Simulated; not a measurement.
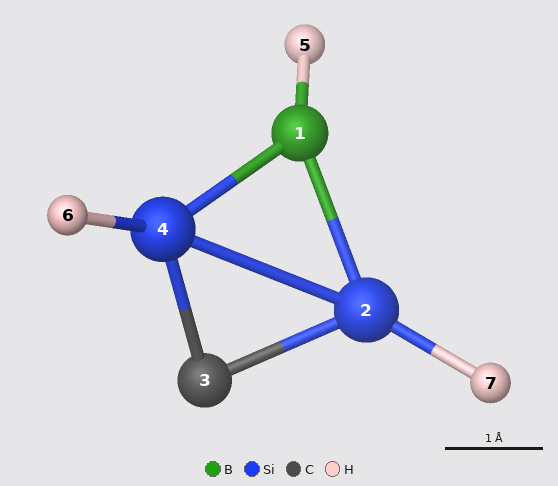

Orthographic view with a scale bar. The computed structure is the end point of a PBE-D4/def2-SVP optimisation. No frequency run is at hand to confirm it as a minimum.

Reconstruct the coordinates (Å) as seen: x to the right, y up, z towards the viewer, origin at the mean of the atomic positions.

```xyz
7
CH3BSi2
B    0.30   1.13  -0.38
Si   0.99  -0.70  -0.29
C   -0.68  -1.43  -0.30
Si  -1.12   0.13   0.53
H    0.35   2.04  -1.17
H   -2.10   0.28   1.66
H    2.27  -1.45  -0.05
```

Timing: the run behind this (7 atoms in its input) took 16 s (wall time) on 2 threads of Arm Neoverse V1. The host was shared with other jobs. The program was a development build.
